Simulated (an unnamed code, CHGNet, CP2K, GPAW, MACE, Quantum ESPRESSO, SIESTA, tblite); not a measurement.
**Twisted Ti2CO2 MXene bilayer, 21.79° (70 atoms) in tblite**

Wanted: tblite inputs and outputs for twisted Ti2CO2 MXene bilayer, 21.79° (70 atoms), checked against a plane-wave reference.

Method: the method is named at each step, in tblite 0.8.0.

### Step 1. The starting structure

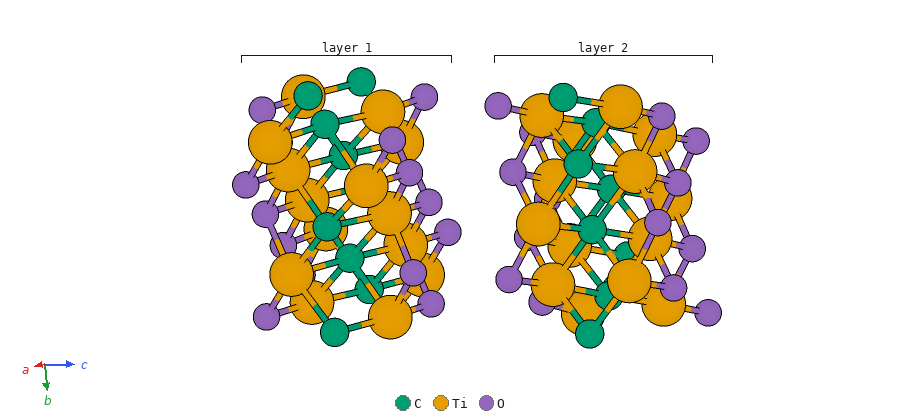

Start, viewed from the side, with the c axis across the page; carbon teal, titanium orange, oxygen purple. Some periodic images of atoms are drawn too.

The cell holds 70 atoms: 14 C, 28 Ti and 28 O. Its edges and angles: a = 8.017 Å, b = 8.017 Å, c = 23.860 Å, α = 90.0°, β = 90.0°, γ = 120.0°. It derives from Ti2CO2 (Ti2CO2 MXene). Ti2CO2 MXene (a = 3.03 Å) under Ti2CO2 MXene (a = 3.03 Å), bilayer, commensurate cell of 7 unit cells a layer, twist 21.79 deg; facing planes 2.98 Å apart; 12 Å of vacuum; layers as built, displaced by a Gaussian of 0.01 Å. Then every atom was moved at random, 0.03 Å r.m.s. a Cartesian component. Regions: layer 1, 35 atoms (7 C, 14 Ti and 14 O); layer 2, 35 atoms (7 C, 14 Ti and 14 O). Vacuum lies along c.

The yardstick, on the same geometry:

| Property | Result |
| --- | --- |
| method | Kohn-Sham DFT, PBE, SSSP efficiency 1.3.0 pseudopotentials, plane waves (Quantum ESPRESSO 7.5); sssp-pbe-1.3.0-efficiency, cutoffs 60/480 Ry, Γ point |
| r.m.s. force component | 0.5 eV/Å |
| longest force | 1.983 eV/Å |
| gap (highest filled to lowest empty level) | 0.4847 eV |
| time | 9.5 min on 4 MPI ranks of Arm Neoverse V1, shared host |
| CPU time | 38 min |

### Step 2. GFN1-xTB

Method: GFN1-xTB tight binding, diagonalisation.

The input, run.py:

```python
import numpy as np
from ase.io import read
from tblite.ase import TBLite

atoms = read("structure.xyz")
atoms.calc = TBLite(method="GFN1-xTB", electronic_temperature=580, accuracy=1.0, max_iterations=250, mixer_damping=0.1, verbosity=1)
energy = atoms.get_potential_energy()
forces = atoms.get_forces()
print(f"energy {energy:.6f} eV")
print("forces (eV/A)")
for i, (a, f) in enumerate(zip(atoms, forces)):
    print(f"{i:4d} {a.symbol:2s} {f[0]:10.5f} {f[1]:10.5f} {f[2]:10.5f}")
print("charges (e)")
print(np.array2string(atoms.get_charges(), precision=4, suppress_small=True, max_line_width=110, threshold=100000))
```

The input, structure.xyz:

```xyz
70
Lattice="8.01660 0.00000 0.00000 -4.00830 6.94258 0.00000 0.00000 0.00000 23.86000" Properties=species:S:1:pos:R:3 pbc="T T T"
C 3.98950 6.93237 8.24625
Ti 0.57034 1.67129 9.53374
Ti 1.77047 0.33699 6.91248
O 1.73062 0.31533 10.41441
O 0.55599 1.71155 5.97788
C -0.59295 2.99454 8.24053
Ti 0.01924 4.62390 9.54424
Ti 1.12798 3.31765 6.90127
O 1.15299 3.34514 10.43493
O -0.02854 4.67749 5.98886
C -1.16253 5.96430 8.25962
Ti 3.46558 0.65857 9.54567
Ti 0.56709 6.26443 6.93252
O 0.64061 6.26443 10.40034
O 3.40714 0.64441 6.03682
C 2.25968 1.97718 8.16680
Ti 2.80192 3.58994 9.60842
Ti 4.02245 2.31542 6.90318
O 4.04722 2.35749 10.42658
O 2.84702 3.63972 6.02012
C 1.70866 4.93104 8.24792
Ti 2.28425 6.57018 9.53493
Ti 3.39050 5.32531 6.88385
O 3.40605 5.24436 10.41250
O 2.29215 6.59885 5.94472
C 5.14133 0.94343 8.18517
Ti 5.72878 2.65519 9.49771
Ti 6.86714 1.38373 6.93252
O 6.88907 1.28452 10.47764
O 5.69479 2.66408 5.99817
C 4.60349 3.89305 8.14700
Ti -2.84569 5.62411 9.48411
Ti -1.73062 4.28316 6.89363
O -1.71495 4.34307 10.43350
O -2.86702 5.65661 5.98361
C -1.65916 4.96290 15.66767
Ti -0.56898 6.27630 16.91292
Ti -0.01479 4.59536 14.29047
O 0.00906 4.65139 17.84895
O -0.60525 6.24777 13.37949
C 3.97499 6.90710 15.63951
Ti 1.15098 1.35096 16.98498
Ti -2.28160 6.64238 14.24800
O -2.32093 6.59760 17.86446
O 1.19744 1.32117 13.45776
C 0.57026 2.94678 15.61542
Ti 1.72525 4.29343 16.95706
Ti 2.31074 2.63547 14.30526
O 2.29363 2.66262 17.87186
O 1.71194 4.28413 13.40383
C 1.07871 5.96243 15.64047
Ti 6.25704 0.30242 16.96995
Ti 2.88517 5.56698 14.36372
O 2.81487 5.63335 17.84776
O 6.25772 0.31221 13.42268
C 2.84329 0.94037 15.60539
[... 10 atom lines left out ...]
Ti -1.15956 3.29294 16.98212
Ti -0.53475 1.63060 14.34225
O -0.56188 1.61262 17.85324
O -1.15106 3.34084 13.43413
```

Started as:

```sh
OMP_NUM_THREADS=1 python run.py > output.txt
```

The log of the run:

```text
------------------------------------------------------------
  cycle        total energy    energy error   density error
------------------------------------------------------------
      1     -164.5503023708  -1.6469109E+02   1.3076780E+00
      2     -179.9146085718  -1.5364306E+01   1.0140108E+00
      3     -177.4688057379   2.4458028E+00   1.1383762E+00
      4     -193.2023611904  -1.5733555E+01   5.4057797E-01
      5      164.2436855125   3.5744605E+02   1.1638168E+00
      6     -180.6517338304  -3.4489542E+02   5.3732465E-01
      7      98.44651337994   2.7909825E+02   1.0706900E+00
      8     -191.7389735609  -2.9018549E+02   8.4133757E-01
      9     -193.8157397321  -2.0767662E+00   4.4330993E-01
     10     -194.8137013570  -9.9796162E-01   4.5262120E-01
     11     -190.8475717723   3.9661296E+00   3.6869002E-01
     12     -31.55818534165   1.5928939E+02   7.6785419E-01
     13     -184.9186156881  -1.5336043E+02   3.0654478E-01
     14     -193.7342662932  -8.8156506E+00   2.3705296E-01
     15     -194.3748373730  -6.4057108E-01   2.2359651E-01
     16     -195.4623405326  -1.0875032E+00   2.1117271E-01
     17     -197.5748513693  -2.1125108E+00   1.9857529E-01
     18     -197.7116550834  -1.3680371E-01   1.6891125E-01
     19     -197.8567345639  -1.4507948E-01   1.3350525E-01
     20     -197.8606921920  -3.9576281E-03   1.1130200E-01
     21     -197.9325516585  -7.1859466E-02   8.0126891E-02
     22     -198.0226390279  -9.0087369E-02   6.6950390E-02
     23     -198.0473440748  -2.4705047E-02   5.7252512E-02
     24     -198.0936188895  -4.6274815E-02   3.8483221E-02
[...]
39     -198.1650043541  -2.1060693E-05   2.0911919E-04
     40     -198.1650055899  -1.2357917E-06   1.6975004E-04
     41     -198.1650095289  -3.9390202E-06   9.8911384E-05
     42     -198.1650105371  -1.0082002E-06   8.2319682E-05
     43     -198.1650109866  -4.4946782E-07   7.8165960E-05
     44     -198.1650112359  -2.4934317E-07   5.4271292E-05
     45     -198.1650113149  -7.9004849E-08   2.7395573E-05
     46     -198.1650113254  -1.0471069E-08   1.6181973E-05
------------------------------------------------------------
energy -5392.344620 eV
forces (eV/A)
   0 C    -0.09527    0.09290   -0.40170
   1 Ti   -0.13365   -0.69315    0.31655
   2 Ti   -0.05475    0.14106   -0.41529
   3 O     0.03323    0.16793   -0.66390
   4 O    -0.17053   -0.10847    1.14597
   5 C     0.01304   -0.23484   -0.17470
   6 Ti   -0.29336    0.19730    0.41272
   7 Ti    0.44988   -0.08801   -0.58805
   8 O     0.07630   -0.26910   -0.59010
   9 O     0.00548   -0.21633    1.13496
  10 C     0.08601   -0.11858   -0.32913
  11 Ti   -0.13177    0.01793    0.24729
  12 Ti    0.19647    0.21081   -0.42050
  13 O    -0.44559    0.14978   -0.51484
  14 O    -0.09460   -0.15489    0.59260
  15 C    -0.02100   -0.01698    0.81811
  16 Ti    0.49493    0.30895    0.39453
  17 Ti   -0.02403    0.39570   -0.14210
  18 O    -0.30056   -0.21154   -0.95753
  19 O    -0.17713    0.00672    0.74261
  20 C    -0.03518   -0.01270   -0.43863
  21 Ti    0.36988    0.32789    0.71743
  22 Ti    0.17587    0.25411   -0.42474
  23 O    -0.02399   -0.11229   -0.82123
[...]
62 Ti    0.33949   -0.43493   -0.42968
  63 O    -0.04991   -0.31655   -0.86855
  64 O    -0.15606   -0.26075    0.82811
  65 C    -0.04487    0.02114    0.17156
  66 Ti    0.17710    0.17540    0.21017
  67 Ti   -0.31100    0.04362   -0.24403
  68 O    -0.13716    0.17474   -0.87238
  69 O     0.02499   -0.10451    0.83524
charges (e)
[-0.4108  0.6513  0.6643 -0.4592 -0.458  -0.4171  0.662   0.6694 -0.4489 -0.4596 -0.3993  0.6581  0.6553
 -0.4511 -0.455  -0.4152  0.6911  0.6613 -0.4536 -0.4595 -0.4178  0.6684  0.6844 -0.4568 -0.4547 -0.4151
  0.6429  0.646  -0.4565 -0.4516 -0.4067  0.6515  0.6656 -0.4552 -0.4607 -0.4013  0.6376  0.6838 -0.4603
 -0.4526 -0.4064  0.6738  0.6878 -0.4541 -0.4521 -0.419   0.6786  0.6679 -0.4569 -0.4555 -0.403   0.665
  0.6364 -0.4557 -0.4603 -0.4182  0.6629  0.6481 -0.4553 -0.4561 -0.4169  0.6403  0.6352 -0.4604 -0.4497
 -0.3991  0.6728  0.6524 -0.462  -0.4567]
```

Banners, paths, timers and routine set-up lines are dropped from the logs unmarked, and long logs keep their key lines alone; longer cuts are marked.

Numbers from this run, and their distance from the reference:

```
r.m.s. force component                  : 0.4289 eV/Å
r.m.s. difference of force components   : 595.6 meV/Å
longest difference of force vectors     : 1990 meV/Å
force difference over r.m.s. force      : 119.1 %
slope of forces against the reference's : 0.1584
correlation of force components         : 0.1847
```

Length of the force difference by element (eV/Å):

```tsv
element	atoms	mean	most
C	14	0.30	0.65
O	28	1.2	1.7
Ti	28	0.97	2.0
```

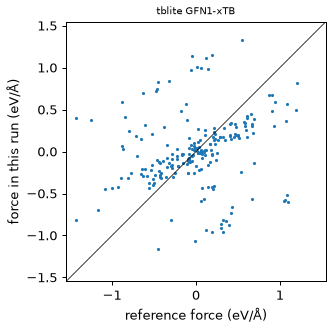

Force components against those of the reference; the line marks equality.

A closer look about C51, picked at random: 9 atoms, nearest first, numbered in the order of the input, with positions taken from that point.

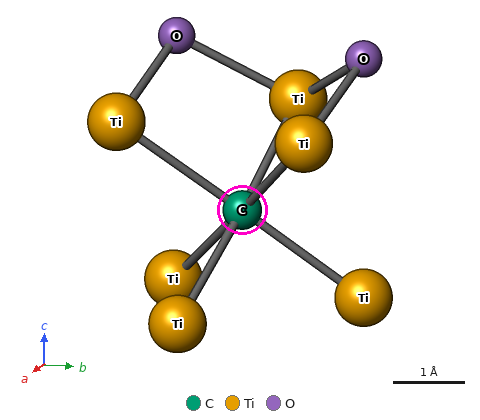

The atoms of the table, within 2.8 Å (arrows a, b, c point along x, y, z); some may hide others; the central atom is ringed.

```tsv
atom	x	y	z	distance (Å)	bonds	Mulliken charge (e)	Fx	Fy	Fz (eV/Å)
C51	0.00	0.00	0.00	0.00	6	-0.40	0.35	-0.26	-0.04
Ti37	-1.65	0.31	1.27	2.11	6	0.64	0.14	-0.08	0.15
Ti58	-0.52	1.64	-1.28	2.15	6	0.65	0.68	0.21	-0.81
Ti52	1.17	1.28	1.33	2.19	6	0.67	0.38	-0.13	0.07
Ti38	-1.09	-1.37	-1.35	2.21	6	0.68	0.26	-0.02	-0.73
Ti47	0.65	-1.67	1.32	2.22	6	0.68	0.12	0.09	0.29
Ti53	1.81	-0.40	-1.28	2.25	6	0.64	-0.12	0.48	-0.56
O39	-1.07	-1.31	2.21	2.78	3	-0.46	-0.07	-0.38	-0.82
O59	-0.57	1.63	2.19	2.79	3	-0.46	0.15	0.28	-0.58
```

Atoms are counted from 1 here, from 0 in the log.

Forces lie 119 % from the reference's.

### Step 3. Results

| Quantity | Value |
| --- | --- |
| force difference from the reference | tblite GFN1-xTB, 119 % |

**Reading.** Tight binding differs by 119 % (tblite GFN1-xTB); it is another model, with fitted parameters of its own, and the xTB methods hold dispersion. Periodic xTB results under one method name differ between programs and library versions. The reference's PBE has no dispersion term, which matters for the binding between molecules or layers. The runs have no spin polarisation, so any moments at edges, vacancies or dangling bonds can't form. The electronic-structure runs sample only Γ, in a cell whose shortest periodic width is 7 Å.

[Also dropped from logs without a mark: logging warnings of Python, and SIESTA's first energy breakdown and zero terms.]

[Logs are printed without paths, hosts, clocks, repeated set-up lines and the standing remarks that a program may print on its own settings, such as how far it seeks lower states.]

[Hosts, paths, dates, database ids (printed as entryN), source tags and the programs' standing remarks are cut or masked in the printed files.]
